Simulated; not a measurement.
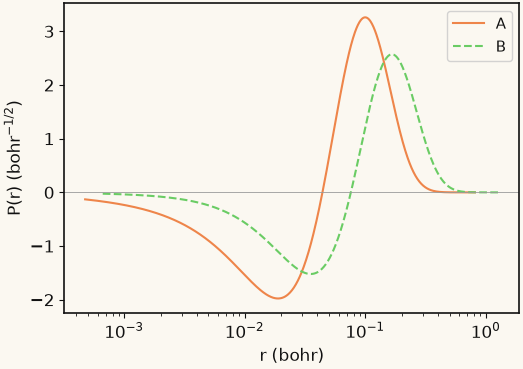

Two nuclei with the same 36 electrons, [Kr], were computed: Os⁴⁰⁺; Sg⁷⁰⁺. All numbers are computed, not measured: Dirac Kohn-Sham, PBE, spin-unpolarised, spherical densities, finite nucleus (the in-house radial solver).

The plot shows P(r) = r R(r) of the 3p1/2 orbital in both runs (large components where relativistic).

Q: Assign A and B.

Answer: A is Sg⁷⁰⁺ (⟨r⟩ = 0.108 bohr, eigenvalue −12.57 keV); B is Os⁴⁰⁺ (⟨r⟩ = 0.181 bohr, eigenvalue −4516 eV). The larger nuclear charge pulls the orbital in.

Timing: of two timed runs behind this, the shorter took 0.12 s of wall time and the longer 0.13 s, on one thread (processor not recorded).
